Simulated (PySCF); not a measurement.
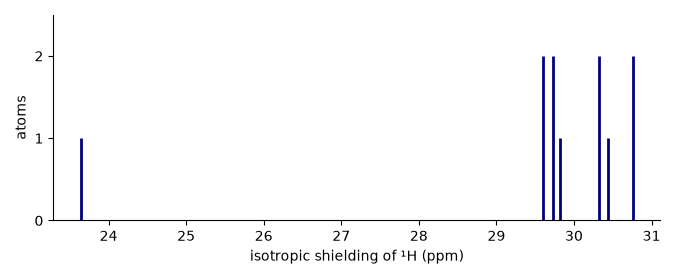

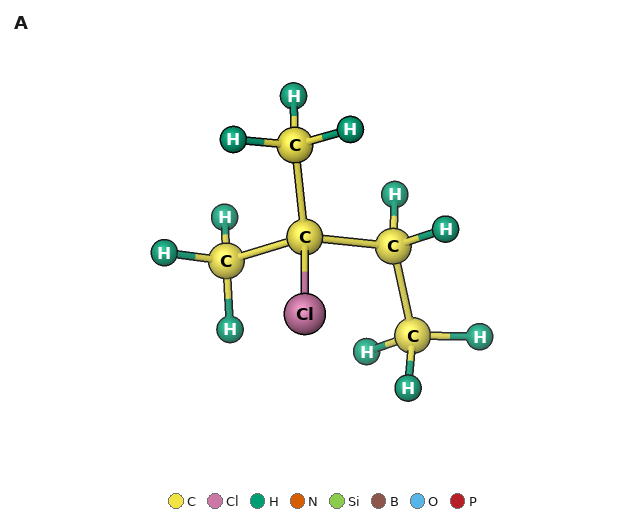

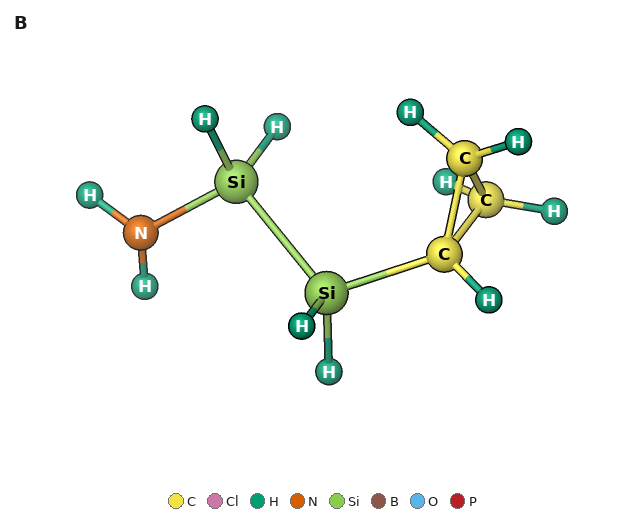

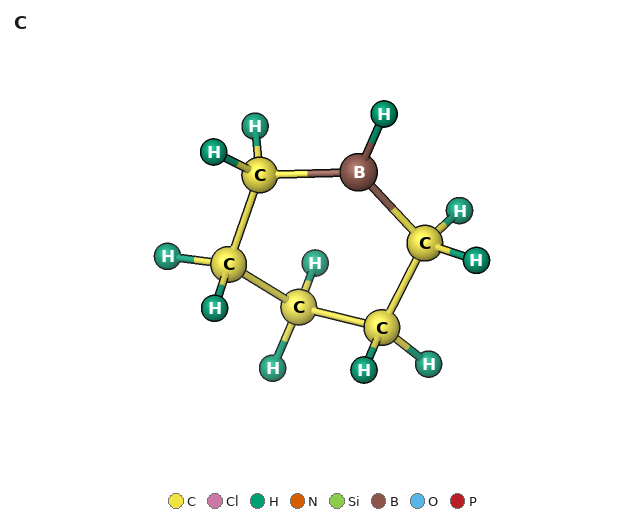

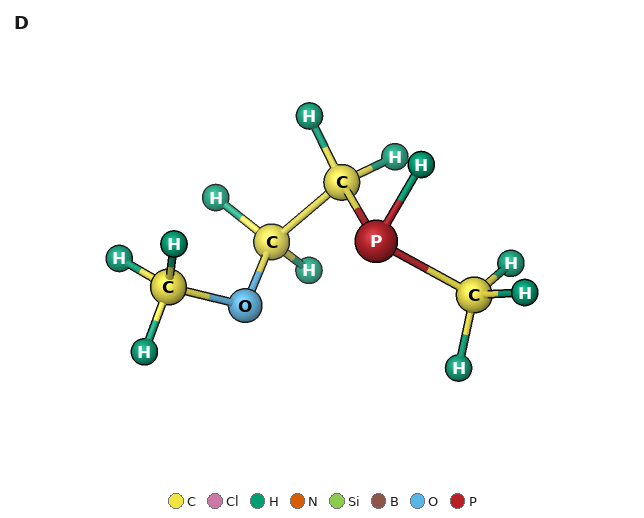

The sticks are computed shieldings of one of the molecules, for one fixed geometry (GFN2-xTB) with near-equal lines merged to their mean. Low shielding means a high chemical shift. Method: GIAO PBE0/pcSseg-1 NMR shielding, non-relativistic, gas phase (PySCF 2.14.0).

### Match the spectrum to a structure.

C, `B1CCCCC1`. Its 11 H atoms give lines at 23.64, 29.60 (2 atoms), 29.73 (2 atoms), 29.82, 30.32 (2 atoms), 30.44, 30.76 (2 atoms) ppm.

The geometry is semi-empirical. Around B, Si such bond lengths and angles can be off by a tenth of an ångström or more and by several degrees, and values that hang on the shape move with them.

Time and hardware: 4 timed runs behind this (PBE0/pcSseg-1 NMR shielding; inputs of 17 atoms) took 13 to 24 s of wall time each, on one thread of Arm Neoverse V2. The hosts were shared with other jobs.
